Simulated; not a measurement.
# Pulling apart: O, between Ni (111) faces with pyramids, part 7 of 7

When does the contact break, and what does it conduct before?

DFT PBE, plane waves, PAW; relaxation of a junction, electrodes held but for their tips (the session's first sound run).

So far, conductance of the junction (G₀): step 3 (transmission, displacement 0 Å) 0.894; step 5 (other starting moments, displacement 0.3 Å) 0.879; step 7 (other starting moments, displacement 0.6 Å) 0.914; step 9 (other starting moments, displacement 0.9 Å) 0.990; step 11 (other starting moments, displacement 1.3 Å) 1.02.

**12. Relaxation of the scattering region, displacement 1.8 Å**

This step: DFT PBE, plane waves, PAW; relaxation of a junction, electrodes held but for their tips.

The electrodes are moved to a displacement of 1.8 Å, starting from the last relaxed geometry, with the added length put in thirds behind each tip atom and into one gap between the tips; the free atoms then relax.

The cell differs from the one that the last finished run ended in (c 22.916 → 23.416 Å).

input.yaml

```yaml
crystal:
  lattice:
    - [7.4670476093, 0.0, 0.0]
    - [3.7335238047, 6.4666529209, 0.0]
    - [0.0, 0.0, 23.4159383153]
  atoms:
    - { symbol: Ni, position: [0.722222222, 0.722222222, 0.0], spin: 0.66 }
    - { symbol: Ni, position: [0.722222222, 0.055555556, 0.0], spin: 0.66 }
    - { symbol: Ni, position: [0.722222222, 0.388888889, 0.0], spin: 0.65 }
    - { symbol: Ni, position: [0.055555556, 0.722222222, 0.0], spin: 0.66 }
    - { symbol: Ni, position: [0.055555556, 0.055555556, 0.0], spin: 0.63 }
    - { symbol: Ni, position: [0.055555556, 0.388888889, 0.0], spin: 0.63 }
    - { symbol: Ni, position: [0.388888889, 0.722222222, 0.0], spin: 0.65 }
    - { symbol: Ni, position: [0.388888889, 0.055555556, 0.0], spin: 0.63 }
    - { symbol: Ni, position: [0.388888889, 0.388888889, 0.0], spin: 0.65 }
    - { symbol: Ni, position: [0.833333333, 0.833333333, 0.086790157], spin: 0.68 }
    - { symbol: Ni, position: [0.833333333, 0.166666667, 0.086790157], spin: 0.67 }
    - { symbol: Ni, position: [0.833333333, 0.5, 0.086790157], spin: 0.67 }
    - { symbol: Ni, position: [0.166666667, 0.833333333, 0.086790157], spin: 0.67 }
    - { symbol: Ni, position: [0.166666667, 0.166666667, 0.086790157], spin: 0.66 }
    - { symbol: Ni, position: [0.166666667, 0.5, 0.086790157], spin: 0.67 }
    - { symbol: Ni, position: [0.5, 0.833333333, 0.086790157], spin: 0.67 }
    - { symbol: Ni, position: [0.5, 0.166666667, 0.086790157], spin: 0.67 }
    - { symbol: Ni, position: [0.5, 0.5, 0.086790157], spin: 0.68 }
    - { symbol: Ni, position: [0.944444444, 0.944444444, 0.173580313], spin: 0.73 }
    - { symbol: Ni, position: [0.944444444, 0.277777778, 0.173580313], spin: 0.68 }
    - { symbol: Ni, position: [0.944444444, 0.611111111, 0.173580313], spin: 0.73 }
    - { symbol: Ni, position: [0.277777778, 0.944444444, 0.173580313], spin: 0.68 }
    - { symbol: Ni, position: [0.277777778, 0.277777778, 0.173580313], spin: 0.68 }
    - { symbol: Ni, position: [0.277777778, 0.611111111, 0.173580313], spin: 0.68 }
    - { symbol: Ni, position: [0.611111111, 0.944444444, 0.173580313], spin: 0.73 }
    - { symbol: Ni, position: [0.611111111, 0.277777778, 0.173580313], spin: 0.68 }
    - { symbol: Ni, position: [0.611111111, 0.611111111, 0.173580313], spin: 0.68 }
    - { symbol: Ni, position: [0.394276686, 0.394276686, 0.256511048], spin: 0.89 }
    - { symbol: Ni, position: [0.711446628, 0.394276686, 0.256511048], spin: 0.89 }
    - { symbol: Ni, position: [0.394276686, 0.711446628, 0.256511048], spin: 0.89 }
    - { symbol: Ni, position: [0.5, 0.5, 0.406935619], spin: 0.95 }
    - { symbol: O, position: [0.5, 0.5, 0.48075533], spin: 0.33 }
    - { symbol: Ni, position: [0.5, 0.5, 0.562739783], spin: 0.81 }
    - { symbol: Ni, position: [0.60569415, 0.60569415, 0.655659152], spin: 0.9 }
    - { symbol: Ni, position: [0.2886117, 0.60569415, 0.655659152], spin: 0.9 }
    - { symbol: Ni, position: [0.60569415, 0.2886117, 0.655659152], spin: 0.9 }
    - { symbol: Ni, position: [0.388888889, 0.388888889, 0.739629531], spin: 0.67 }
    - { symbol: Ni, position: [0.388888889, 0.722222222, 0.739629531], spin: 0.67 }
    - { symbol: Ni, position: [0.388888889, 0.055555556, 0.739629531], spin: 0.74 }
    - { symbol: Ni, position: [0.722222222, 0.388888889, 0.739629531], spin: 0.67 }
    - { symbol: Ni, position: [0.722222222, 0.722222222, 0.739629531], spin: 0.68 }
    - { symbol: Ni, position: [0.722222222, 0.055555556, 0.739629531], spin: 0.68 }
    - { symbol: Ni, position: [0.055555556, 0.388888889, 0.739629531], spin: 0.74 }
    - { symbol: Ni, position: [0.055555556, 0.722222222, 0.739629531], spin: 0.68 }
    - { symbol: Ni, position: [0.055555556, 0.055555556, 0.739629531], spin: 0.74 }
    - { symbol: Ni, position: [0.5, 0.5, 0.826419687], spin: 0.69 }
    - { symbol: Ni, position: [0.5, 0.833333333, 0.826419687], spin: 0.66 }
    - { symbol: Ni, position: [0.5, 0.166666667, 0.826419687], spin: 0.66 }
    - { symbol: Ni, position: [0.833333333, 0.5, 0.826419687], spin: 0.66 }
    - { symbol: Ni, position: [0.833333333, 0.833333333, 0.826419687], spin: 0.67 }
    - { symbol: Ni, position: [0.833333333, 0.166666667, 0.826419687], spin: 0.66 }
    - { symbol: Ni, position: [0.166666667, 0.5, 0.826419687], spin: 0.66 }
    - { symbol: Ni, position: [0.166666667, 0.833333333, 0.826419687], spin: 0.66 }
    - { symbol: Ni, position: [0.166666667, 0.166666667, 0.826419687], spin: 0.68 }
    - { symbol: Ni, position: [0.611111111, 0.611111111, 0.913209843], spin: 0.66 }
    - { symbol: Ni, position: [0.611111111, 0.944444444, 0.913209843], spin: 0.63 }
    - { symbol: Ni, position: [0.611111111, 0.277777778, 0.913209843], spin: 0.66 }
    - { symbol: Ni, position: [0.944444444, 0.611111111, 0.913209843], spin: 0.63 }
    - { symbol: Ni, position: [0.944444444, 0.944444444, 0.913209843], spin: 0.63 }
    - { symbol: Ni, position: [0.944444444, 0.277777778, 0.913209843], spin: 0.66 }
    - { symbol: Ni, position: [0.277777778, 0.611111111, 0.913209843], spin: 0.66 }
    - { symbol: Ni, position: [0.277777778, 0.944444444, 0.913209843], spin: 0.66 }
    - { symbol: Ni, position: [0.277777778, 0.277777778, 0.913209843], spin: 0.66 }
magnetization:
  spin_polarized: true
kpoints:
  mp_grid: { grid: [2, 2, 1] }
scf:
  occupations: { method: fermi_dirac, width: 0.1 }
hamiltonian:
  xc: pbe
relax:
  constraints:
    - { sites: [0, 1, 2, 3, 4, 5, 6, 7, 8, 9, 10, 11, 12, 13, 14, 15, 16, 17, 18, 19, 20, 21, 22, 23, 24, 25, 26, 36, 37, 38, 39, 40, 41, 42, 43, 44, 45, 46, 47, 48, 49, 50, 51, 52, 53, 54, 55, 56, 57, 58, 59, 60, 61, 62] }
  f_tol: 0.05
  max_steps: 45
```

The run is started by

```sh
dft run input.yaml --threads 16 --pin off --max-ram 61440MiB --backend cuda --events-out ev --progress --plain --runs-dir out
```

Numbers of over 12 decimals in the logs are rounded to 6 here.

Log:

```text
[...]
Crystal: 63 atoms, lattice volume = 1130.681 Å³
Basis set: ecut = 420 eV, 22111 PW (Γ), exchange–correlation on 100×100×320 points (8 copies of the dense FFT grid, shifted against one another)
Bands: 700, of which v1, the nominal top of the filled ones, is band 561 counted from 1 (560 counted from 0)
Symmetry: 6 space group operations
[...]
k-points: 2 of 4
[...]
Starting moments: Σ|m| = 43.71 μB on 63 of 63 sites
[...]
- { symbol: Ni, position: [0.055556, 0.388889, 0.0] }
    - { symbol: Ni, position: [0.388889, 0.722222222, 0.0] }
    - { symbol: Ni, position: [0.388889, 0.055556, 0.0] }
    - { symbol: Ni, position: [0.388889, 0.388889, 0.0] }
[...]
- { symbol: O, position: [0.500000, 0.500000, 0.501891] }
[...]
- { symbol: Ni, position: [0.944444, 0.277778, 0.913210] }
    - { symbol: Ni, position: [0.277777778, 0.611111111, 0.913210] }
    - { symbol: Ni, position: [0.277778, 0.944444, 0.913210] }
    - { symbol: Ni, position: [0.277777778, 0.277778, 0.913210] }
[key lines of the parts left out:]
SCF converged after 28 iterations
```

Run time: 47 s. Hardware: 1 × NVIDIA GB200 with 16 threads of Arm Neoverse V2, shared host; peak memory 2.2 GiB; 3.9 min of CPU time.

The largest force component on a free atom ends at 0.003 eV/Å, under the limit of 0.05. The apex atoms end 3.41 Å apart, and their nearest bridge atoms lie at 1.69 Å (Ni–O) and 1.72 Å (Ni–O).

**13. The series together**

Times are for 1 × NVIDIA GB200 with 16 threads of Arm Neoverse V2, shared host. The runs compared:

```tsv
no.	displacement (Å)	energy at zero smearing less the lowest (eV)	time	memory (GiB)
1	0	0	23 s	2.0
2	0.3	0.4236	26 s	2.0
3	0.6	0.9726	31 s	2.0
4	0.9	1.600	33 s	2.0
5	1.3	2.284	74 s	2.1
6	1.8	2.614	47 s	2.2
```

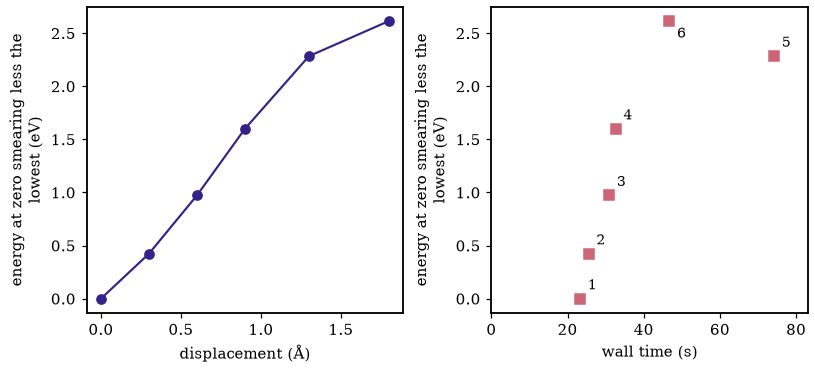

The series as plots; the last panel sets the first result against cost, with the runs numbered as in the table.

**14. The open system, displacement 1.8 Å**

This step: DFT PBE, plane waves, PAW; transmission of a junction between electrodes.

The transmission is computed for this geometry in the same way.

input.yaml

```yaml
crystal:
  lattice:
    - [7.4670476093, 0.0, 0.0]
    - [3.7335238047, 6.4666529209, 0.0]
    - [0.0, 0.0, 23.4159383153]
  atoms:
    - { symbol: Ni, position: [0.722222222, 0.722222222, 0.0], spin: 0.67 }
    - { symbol: Ni, position: [0.722222222, 0.055555556, 0.0], spin: 0.67 }
    - { symbol: Ni, position: [0.722222222, 0.388888889, 0.0], spin: 0.67 }
    - { symbol: Ni, position: [0.055555556, 0.722222222, 0.0], spin: 0.67 }
    - { symbol: Ni, position: [0.0555555557, 0.0555555557, 0.0], spin: 0.67 }
    - { symbol: Ni, position: [0.0555555557, 0.3888888887, 0.0], spin: 0.67 }
    - { symbol: Ni, position: [0.388888889, 0.722222222, 0.0], spin: 0.67 }
    - { symbol: Ni, position: [0.3888888887, 0.0555555557, 0.0], spin: 0.67 }
    - { symbol: Ni, position: [0.388888889, 0.388888889, 0.0], spin: 0.67 }
    - { symbol: Ni, position: [0.8333333333, 0.8333333333, 0.086790157], spin: 0.67 }
    - { symbol: Ni, position: [0.833333333, 0.166666667, 0.086790157], spin: 0.67 }
    - { symbol: Ni, position: [0.833333333, 0.5, 0.086790157], spin: 0.67 }
    - { symbol: Ni, position: [0.166666667, 0.833333333, 0.086790157], spin: 0.67 }
    - { symbol: Ni, position: [0.1666666667, 0.1666666667, 0.086790157], spin: 0.67 }
    - { symbol: Ni, position: [0.166666667, 0.5, 0.086790157], spin: 0.67 }
    - { symbol: Ni, position: [0.5, 0.833333333, 0.086790157], spin: 0.67 }
    - { symbol: Ni, position: [0.5, 0.166666667, 0.086790157], spin: 0.67 }
    - { symbol: Ni, position: [0.5, 0.5, 0.086790157], spin: 0.67 }
    - { symbol: Ni, position: [0.9444444443, 0.9444444443, 0.173580313], spin: 0.67 }
    - { symbol: Ni, position: [0.944444444, 0.277777778, 0.173580313], spin: 0.67 }
    - { symbol: Ni, position: [0.9444444443, 0.6111111113, 0.173580313], spin: 0.67 }
    - { symbol: Ni, position: [0.277777778, 0.944444444, 0.173580313], spin: 0.67 }
    - { symbol: Ni, position: [0.277777778, 0.277777778, 0.173580313], spin: 0.67 }
    - { symbol: Ni, position: [0.277777778, 0.611111111, 0.173580313], spin: 0.67 }
    - { symbol: Ni, position: [0.6111111113, 0.9444444443, 0.173580313], spin: 0.67 }
    - { symbol: Ni, position: [0.611111111, 0.277777778, 0.173580313], spin: 0.67 }
    - { symbol: Ni, position: [0.611111111, 0.611111111, 0.173580313], spin: 0.67 }
    - { symbol: Ni, position: [0.393595919, 0.393595919, 0.2547959756], spin: 0.88 }
    - { symbol: Ni, position: [0.7128081621, 0.393595919, 0.2547959756], spin: 0.88 }
    - { symbol: Ni, position: [0.393595919, 0.7128081621, 0.2547959756], spin: 0.88 }
    - { symbol: Ni, position: [0.5, 0.5, 0.4296175166], spin: 0.84 }
    - { symbol: O, position: [0.5, 0.5, 0.5018913309], spin: 0.3 }
    - { symbol: Ni, position: [0.5, 0.5, 0.575255225], spin: 0.74 }
    - { symbol: Ni, position: [0.6067078416, 0.6067078416, 0.6572128127], spin: 0.89 }
    - { symbol: Ni, position: [0.2865843168, 0.6067078416, 0.6572128127], spin: 0.89 }
    - { symbol: Ni, position: [0.6067078416, 0.2865843168, 0.6572128127], spin: 0.89 }
    - { symbol: Ni, position: [0.388888889, 0.388888889, 0.739629531], spin: 0.67 }
    - { symbol: Ni, position: [0.388888889, 0.722222222, 0.739629531], spin: 0.67 }
    - { symbol: Ni, position: [0.3888888887, 0.0555555557, 0.739629531], spin: 0.67 }
    - { symbol: Ni, position: [0.722222222, 0.388888889, 0.739629531], spin: 0.67 }
    - { symbol: Ni, position: [0.722222222, 0.722222222, 0.739629531], spin: 0.67 }
    - { symbol: Ni, position: [0.722222222, 0.055555556, 0.739629531], spin: 0.67 }
    - { symbol: Ni, position: [0.0555555557, 0.3888888887, 0.739629531], spin: 0.67 }
    - { symbol: Ni, position: [0.055555556, 0.722222222, 0.739629531], spin: 0.67 }
    - { symbol: Ni, position: [0.0555555557, 0.0555555557, 0.739629531], spin: 0.67 }
    - { symbol: Ni, position: [0.5, 0.5, 0.826419687], spin: 0.67 }
    - { symbol: Ni, position: [0.5, 0.833333333, 0.826419687], spin: 0.67 }
    - { symbol: Ni, position: [0.5, 0.166666667, 0.826419687], spin: 0.67 }
    - { symbol: Ni, position: [0.833333333, 0.5, 0.826419687], spin: 0.67 }
    - { symbol: Ni, position: [0.8333333333, 0.8333333333, 0.826419687], spin: 0.67 }
    - { symbol: Ni, position: [0.833333333, 0.166666667, 0.826419687], spin: 0.67 }
    - { symbol: Ni, position: [0.166666667, 0.5, 0.826419687], spin: 0.67 }
    - { symbol: Ni, position: [0.166666667, 0.833333333, 0.826419687], spin: 0.67 }
    - { symbol: Ni, position: [0.1666666667, 0.1666666667, 0.826419687], spin: 0.67 }
    - { symbol: Ni, position: [0.611111111, 0.611111111, 0.913209843], spin: 0.67 }
    - { symbol: Ni, position: [0.6111111113, 0.9444444443, 0.913209843], spin: 0.67 }
    - { symbol: Ni, position: [0.611111111, 0.277777778, 0.913209843], spin: 0.67 }
    - { symbol: Ni, position: [0.9444444443, 0.6111111113, 0.913209843], spin: 0.67 }
    - { symbol: Ni, position: [0.9444444443, 0.9444444443, 0.913209843], spin: 0.67 }
    - { symbol: Ni, position: [0.944444444, 0.277777778, 0.913209843], spin: 0.67 }
    - { symbol: Ni, position: [0.277777778, 0.611111111, 0.913209843], spin: 0.67 }
    - { symbol: Ni, position: [0.277777778, 0.944444444, 0.913209843], spin: 0.67 }
    - { symbol: Ni, position: [0.277777778, 0.277777778, 0.913209843], spin: 0.67 }
magnetization:
  spin_polarized: true
kpoints:
  mp_grid: { grid: [4, 4, 1] }
scf:
  occupations: { method: fermi_dirac, width: 0.1 }
hamiltonian:
  xc: pbe
output:
  transmission:
    leads: [[54, 0]]
    e_range: [-0.42, 0.42]
    de: 0.035
    kmesh: [4, 4]
  write_potential: true
  write_density: true
  volumetric_format: npy
```

Log:

```text
[...]
Crystal: 63 atoms, lattice volume = 1130.681 Å³
Basis set: ecut = 420 eV, 22111 PW (Γ)
Bands: 700, of which v1, the nominal top of the filled ones, is band 561 counted from 1 (560 counted from 0)
Symmetry: 6 space group operations
[...]
k-points: 4 of 16 (time reversal used)
[...]
Starting moments: Σ|m| = 43.37 μB on 63 of 63 sites
[...]
SCF converged after 56 iterations
[...]
--- Transmission ---
  basis      : 421 plane waves across, 34 finite elements along
  points     : 4, standing for a mesh of 4 x 4
  on the GPU : 4 up, 4 down of these points
[...]
filled         : 5.9 meV under the level at which it is neutral
    channels       : 5.812500e0 up, 1.400000e1 down
[...]
junction   : crystal 0 to crystal 0, -0.33 to 21.06 Å
    transmission   : 2.241332e-1 up, 6.916463e-1 down
[...]
resistance     : 1.2934e-2 Ω µm² beyond half of each lead's own
```

It took 2.1 min on 1 × NVIDIA GB200 with 16 threads; peak memory 7.5 GiB.

The conductance is 0.460 G₀. The conductance is 0.45 times that of the last run that gave one. The lead's Hamiltonian steps by 15.3 meV, which the program lets pass, though it counts in the error estimate. The largest term of the program's error estimate is 180 %, from band edges of the leads and from resonances.

**15. Side by side**

Times are for 1 × NVIDIA GB200 with 16 threads of Arm Neoverse V2, shared host. Results by setting:

```tsv
no.	displacement (Å)	conductance at 300 K (G₀)	time	memory (GiB)
1	0	0.8941	1.9 min	7.3
2	0.3	0.8786	1.9 min	7.6
3	0.6	0.9144	1.9 min	7.2
4	0.9	0.9899	1.9 min	7.0
5	1.3	1.021	2.2 min	7.2
6	1.8	0.4598	2.1 min	7.5
```

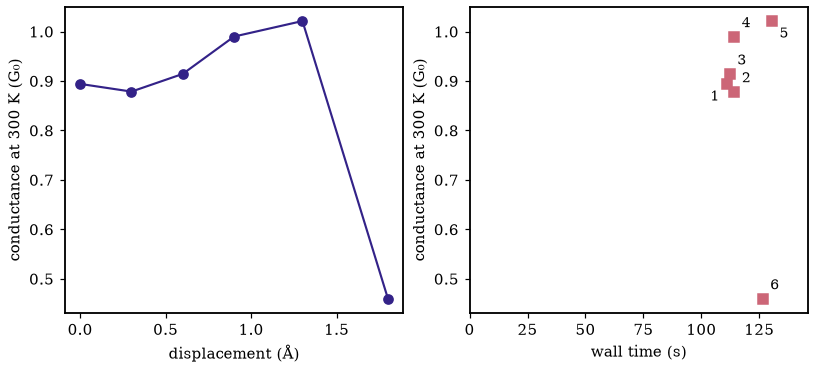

The series as plots; the last panel sets the first result against cost, with the runs numbered as in the table.

The runs together, line spin up. The transmission, spin up by energy, zero at the Fermi level:

```tsv
energy (eV)	0	0.3	0.6	0.9	1.3	1.8
-0.385	1.51	1.02	0.744	0.546	0.524	0.353
-0.315	1.05	0.780	0.569	0.411	0.441	0.314
-0.210	0.738	0.537	0.386	0.285	0.335	0.251
-0.105	0.542	0.404	0.309	0.252	0.279	0.213
0.000	0.482	0.396	0.328	0.271	0.297	0.224
0.105	0.448	0.361	0.296	0.254	0.314	0.245
0.210	0.4	0.327	0.274	0.237	0.304	0.281
0.315	0.361	0.298	0.245	0.205	0.303	0.317
0.385	0.337	0.276	0.225	0.190	0.297	0.343
```

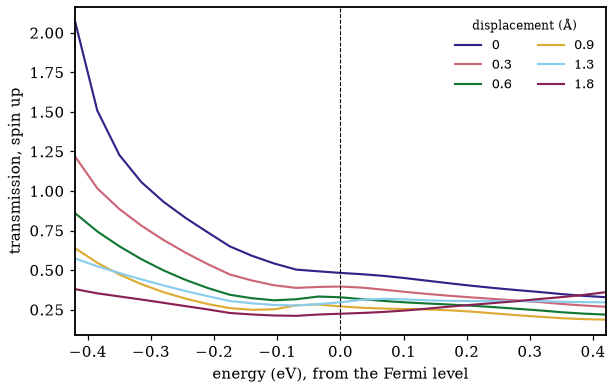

Transmission, spin up against energy.

**16. Summary of results**

| Property | Result |
| --- | --- |
| conductance at 0 Å | 0.894 G₀ |
| conductance at 0.3 Å | 0.879 G₀ |
| conductance at 0.6 Å | 0.914 G₀ |
| conductance at 0.9 Å | 0.990 G₀ |
| conductance at 1.3 Å | 1.02 G₀ |
| conductance at 1.8 Å | 0.460 G₀ |
| largest mean force between two steps, from the relaxed energies | 3.35 nN |

**Reading.** Along the trace the conductance goes from 0.894 G₀ to 0.460 G₀, with a maximum of 1.02 G₀ on the way. The mean force, from the relaxations' energies at zero smearing, peaks at 3.35 nN between 0.6 and 0.9 Å and falls to 1.06 nN by the last step, so the contact gives way after its peak, while a good part of the conductance remains. From the first step to the last, the distance that grows most is that between a tip atom and the electrode behind it, from 2.43 to 4.32 Å. Only 9 atoms are free, and every relaxation keeps 6 symmetry operations or more, which bars some slips and sideways moves. On the relaxations' thin mesh such forces are good to some tenths of a nN. Each step is relaxed from the one before without thermal motion; a real trace also samples thermal rearrangements. Transport is coherent and elastic here: the atoms are frozen, so scattering by vibrations plays no part. The free region is short: held atoms still bear up to 0.4 eV/Å after a relaxation. No search over magnetic orders was made; another may lie lower. One term of the program's error estimate for a conductance, of a junction or of the perfect wire, reaches 180 % in this session.

[Logs are printed without paths, hosts, clocks, repeated set-up lines and the standing remarks that a program may print on its own settings, such as how far it seeks lower states.]

[Hosts, paths, dates, database ids (printed as entryN), source tags and the programs' standing remarks are cut or masked in the printed files.]
